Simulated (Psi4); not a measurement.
Single-point calculation, with input and output: BNH3F3 (part 1 of 2)

The run: single-point calculation of BNH3F3. Method and program: PBE0/def2-TZVPP, RKS (Psi4 1.11).

The geometry comes from this level: PBE0-D4/def2-TZVP.

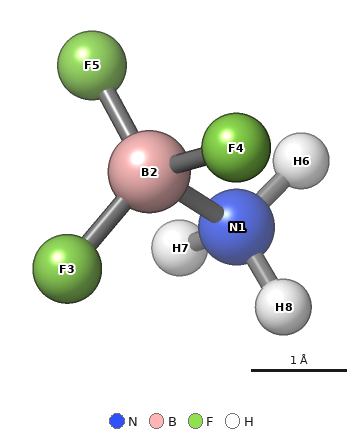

The structure (ball-and-stick view, seen at a tilt; atoms are numbered from 1 in the order of the input). Bond lengths as drawn: B–F 1.37 Å, B–N 1.67 Å and H–N 1.02 Å.

**Input file (bf3h3n.dat)**
```
memory 1600 mb

molecule {
  N     -0.501800    -0.052400     0.645700
  B      0.531500     0.038700    -0.668100
  F      1.521100    -0.860400    -0.378100
  F     -0.251400    -0.312100    -1.733900
  F      0.943600     1.343300    -0.679400
  H     -1.280300     0.587300     0.522000
  H     -0.006300     0.194600     1.496700
  H     -0.864300    -0.996100     0.739300
  units angstrom
  symmetry c1
}

set {
  basis       def2-TZVPP
  scf_type    df
  basis_guess true
}

energy("pbe0")
print_variables()
```

Machine: 1 thread of AMD EPYC (Zen 3), 64 GiB of memory available, shared host.

Run as:
```bash
psi4 -n 1 bf3h3n.dat bf3h3n.out
```

**Log**
```
Psi4 1.11 release

  //>>>>>>>>>>>>>>>>>>>>>>>>>>>>>>>>>>>//
  //    Guess SCF, def2-sv_p_ Basis    //
  //<<<<<<<<<<<<<<<<<<<<<<<<<<<<<<<<<<<//

   => Loading Basis Set <=

    Name: DEF2-SV_P_
    Role: ORBITAL
    Keyword: BASIS

         ---------------------------------------------------------
                           SCF Castup computation
         ---------------------------------------------------------
                                   SCF
                              RKS Reference
                        1 Threads,   1525 MiB Core
         ---------------------------------------------------------

  ==> Geometry <==

    Molecular point group: c1
    Full point group: C1

    Geometry (in Angstrom), charge = 0, multiplicity = 1:

       Center              X                  Y                   Z               Mass
    ------------   -----------------  -----------------  -----------------  -----------------
         N           -0.956999974267    -0.084404188252     1.216857068020    14.003074004430
         B            0.076300025733     0.006695811748    -0.096942931980    11.009305360000
         F            1.065900025733    -0.892404188252     0.193057068020    18.998403162730
         F           -0.706599974267    -0.344104188252    -1.162742931980    18.998403162730
         F            0.488400025733     1.311295811748    -0.108242931980    18.998403162730
         H           -1.735499974267     0.555295811748     1.093157068020     1.007825032230
         H           -0.461499974267     0.162595811748     2.067857068020     1.007825032230
         H           -1.319499974267    -1.028104188252     1.310457068020     1.007825032230

  Running in c1 symmetry.

  Rotational constants: A =      0.16356  B =      0.15579  C =      0.15578 [cm^-1]
  Rotational constants: A =   4903.26413  B =   4670.40935  C =   4670.28526 [MHz]
  Nuclear repulsion =  191.439123084637203

  Charge       = 0
  Multiplicity = 1
  Electrons    = 42
  Nalpha       = 21
  Nbeta        = 21

  ==> Algorithm <==

  SCF Algorithm Type is DF.
  DIIS enabled.
  MOM disabled.
  Fractional occupation disabled.
  Guess Type is SAD.
  Energy threshold   = 1.00e-06
  Density threshold  = 1.00e-06
  Integral threshold = 1.00e-12

  ==> Primary Basis <==

  Basis Set: DEF2-SV_P_
    Blend: DEF2-SV_P_
    Number of shells: 36
    Number of basis functions: 76
    Number of Cartesian functions: 81
    Spherical Harmonics?: true
    Max angular momentum: 2

  ==> DFT Potential <==

   => LibXC <=

    Version 7.1.2

   => Composite Functional: PBE0 <=

    PBE0 Hyb-GGA Exchange-Correlation Functional

    Deriv               =              1
    GGA                 =           TRUE
    Meta                =          FALSE

    Exchange Hybrid     =           TRUE
    MP2 Hybrid          =          FALSE

   => Exchange Functionals <=

    0.7500   Perdew, Burke & Ernzerhof

   => Exact (HF) Exchange <=

    0.2500               HF

   => Correlation Functionals <=

    1.0000   Perdew, Burke & Ernzerhof

   => LibXC Density Thresholds  <==

    XC_HYB_GGA_XC_PBEH:  1.00E-15

   => Molecular Quadrature <=

    Radial Scheme          =       TREUTLER
    Pruning Scheme         =           NONE
    Nuclear Scheme         =       TREUTLER

    Blocking Scheme        =         OCTREE
    BS radius alpha        =              1
    Pruning alpha          =              1
    Radial Points          =             75
    Spherical Points       =            302
    Total Points           =         172946
    Total Blocks           =           1348
    Max Points             =            256
    Max Functions          =             74
    Weights Tolerance      =       1.00E-15

   => Loading Basis Set <=

    Name: (DEF2-SV_P_ AUX)
    Role: JKFIT
    Keyword: DF_BASIS_SCF

  ==> Integral Setup <==

  DFHelper Memory: AOs need 0.021 GiB; user supplied 0.812 GiB.
  SCF_SUBTYPE=INCORE selected. In-core MEM_DF algorithm will be used.
  Using in-core AOs.

  ==> MemDFJK: Density-Fitted J/K Matrices <==

    J tasked:                   Yes
    K tasked:                   Yes
    wK tasked:                   No
    Memory [MiB]:               831
    Algorithm:                 Core
    Schwarz Cutoff:           1E-12
    Mask sparsity (%):       0.2078
    Fitting Condition:        1E-10

   => Auxiliary Basis Set <=

  Basis Set: (DEF2-SV_P_ AUX)
    Blend: DEF2-UNIVERSAL-JKFIT
    Number of shells: 143
    Number of basis functions: 437
    Number of Cartesian functions: 521
    Spherical Harmonics?: true
    Max angular momentum: 4

  Cached 100.0% of DFT collocation blocks in 0.306 [GiB].

  Minimum eigenvalue in the overlap matrix is 2.1036600883E-02.
  Reciprocal condition number of the overlap matrix is 3.9784225507E-03.
    Using symmetric orthogonalization.

  ==> Pre-Iterations <==

  SCF Guess: Superposition of Atomic Densities via on-the-fly atomic UHF (no occupation information).

   -------------------------
    Irrep   Nso     Nmo
   -------------------------
     A         76      76
   -------------------------
    Total      76      76
   -------------------------

  ==> Iterations <==

                           Total Energy        Delta E     RMS |[F,P]|

   @DF-RKS iter SAD:  -379.80613945743181   -3.79806e+02   0.00000e+00
   @DF-RKS iter   1:  -380.25990035454475   -4.53761e-01   9.76193e-03 ADIIS/DIIS
   @DF-RKS iter   2:  -380.20508827480933    5.48121e-02   1.11318e-02 ADIIS/DIIS
   @DF-RKS iter   3:  -380.46269463552773   -2.57606e-01   4.45182e-04 ADIIS/DIIS
   @DF-RKS iter   4:  -380.46315992501883   -4.65289e-04   1.09235e-04 ADIIS/DIIS
   @DF-RKS iter   5:  -380.46318344521382   -2.35202e-05   4.13366e-05 DIIS
   @DF-RKS iter   6:  -380.46318700755342   -3.56234e-06   6.57157e-06 DIIS
   @DF-RKS iter   7:  -380.46318709236607   -8.48127e-08   1.05595e-06 DIIS
   @DF-RKS iter   8:  -380.46318709478862   -2.42255e-09   5.15822e-08 DIIS
  Energy and wave function converged.

  ==> Post-Iterations <==

   Electrons on quadrature grid:
      Ntotal   =   42.0000148574 ; deviation = 1.486e-05

    Orbital Energies [Eh]
    ---------------------

    Doubly Occupied:

       1A    -24.718959     2A    -24.718908     3A    -24.718892
       4A    -14.477339     5A     -6.881876     6A     -1.193788
       7A     -1.149691     8A     -1.149662     9A     -0.988072
      10A     -0.594365    11A     -0.594352    12A     -0.570755
      13A     -0.512352    14A     -0.494790    15A     -0.494776
      16A     -0.406429    17A     -0.406427    18A     -0.383693
      19A     -0.383677    20A     -0.374140    21A     -0.360758

    Virtual:

      22A      0.015700    23A      0.087103    24A      0.087122
      25A      0.191697    26A      0.235361    27A      0.235377
      28A      0.276050    29A      0.292743    30A      0.460563
      31A      0.460598    32A      0.462923    33A      0.544846
      34A      0.544895    35A      0.613830    36A      0.815566
      37A      0.815586    38A      0.824833    39A      1.055357
      40A      1.122879    41A      1.122898    42A      1.183576
      43A      1.183617    44A      1.247694    45A      1.317403
      46A      1.317436    47A      1.372361    48A      1.391144
      49A      1.391173    50A      1.470049    51A      1.553654
      52A      1.622287    53A      1.622289    54A      1.782405
      55A      1.782447    56A      1.842359    57A      2.113123
      58A      2.113131    59A      2.538280    60A      2.538343
      61A      2.559322    62A      3.080296    63A      3.112378
      64A      3.112394    65A      3.114632    66A      3.121182
      67A      3.121194    68A      3.152259    69A      3.327991
      70A      3.328043    71A      3.367290    72A      3.647605
      73A      3.647644    74A      3.836683    75A      3.845294
      76A      3.845302

    Final Occupation by Irrep:
              A
    DOCC [    21 ]
    NA   [    21 ]
    NB   [    21 ]

  @DF-RKS Final Energy:  -380.46318709478862

   => Energetics <=

    Nuclear Repulsion Energy =            191.4391230846372025
    One-Electron Energy =                -909.3000899313942682
    Two-Electron Energy =                 370.1822032776339029
    DFT Exchange-Correlation Energy =     -32.7844235256654741
    Empirical Dispersion Energy =           0.0000000000000000
    VV10 Nonlocal Energy =                  0.0000000000000000
    Total Energy =                       -380.4631870947886227

Computation Completed

  //>>>>>>>>>>>>>>>>>>>>>>>>>>>>>>>>>>>//
  //                PBE0               //
  //<<<<<<<<<<<<<<<<<<<<<<<<<<<<<<<<<<<//

   => Loading Basis Set <=

    Name: DEF2-TZVPP
    Role: ORBITAL
    Keyword: BASIS

         ---------------------------------------------------------
                                   SCF
                              RKS Reference
                        1 Threads,   1525 MiB Core
         ---------------------------------------------------------

  ==> Geometry <==

    Molecular point group: c1
    Full point group: C1

    Geometry (in Angstrom), charge = 0, multiplicity = 1:

       Center              X                  Y                   Z               Mass
    ------------   -----------------  -----------------  -----------------  -----------------
         N           -0.956999974267    -0.084404188252     1.216857068020    14.003074004430
         B            0.076300025733     0.006695811748    -0.096942931980    11.009305360000
         F            1.065900025733    -0.892404188252     0.193057068020    18.998403162730
         F           -0.706599974267    -0.344104188252    -1.162742931980    18.998403162730
         F            0.488400025733     1.311295811748    -0.108242931980    18.998403162730
         H           -1.735499974267     0.555295811748     1.093157068020     1.007825032230
         H           -0.461499974267     0.162595811748     2.067857068020     1.007825032230
         H           -1.319499974267    -1.028104188252     1.310457068020     1.007825032230

  Running in c1 symmetry.

  Rotational constants: A =      0.16356  B =      0.15579  C =      0.15578 [cm^-1]
  Rotational constants: A =   4903.26413  B =   4670.40935  C =   4670.28526 [MHz]
  Nuclear repulsion =  191.439123084637203

  Charge       = 0
  Multiplicity = 1
  Electrons    = 42
  Nalpha       = 21
  Nbeta        = 21

  ==> Algorithm <==

  SCF Algorithm Type is DF.
  DIIS enabled.
  MOM disabled.
  Fractional occupation disabled.
  Guess Type is SAD.
  Energy threshold   = 1.00e-06
  Density threshold  = 1.00e-06
  Integral threshold = 1.00e-12

  ==> Primary Basis <==

  Basis Set: DEF2-TZVPP
    Blend: DEF2-TZVPP
    Number of shells: 73
    Number of basis functions: 197
    Number of Cartesian functions: 225
    Spherical Harmonics?: true
    Max angular momentum: 3

  ==> DFT Potential <==

   => LibXC <=

    Version 7.1.2

   => Composite Functional: PBE0 <=

    PBE0 Hyb-GGA Exchange-Correlation Functional

    Deriv               =              1
    GGA                 =           TRUE
    Meta                =          FALSE
```

Timing: the Psi4 run behind this (8 atoms in its input) took 26 s (wall time) on one thread of AMD EPYC 7R43 (Zen 3). The machine was shared with other jobs, which can slow a run.
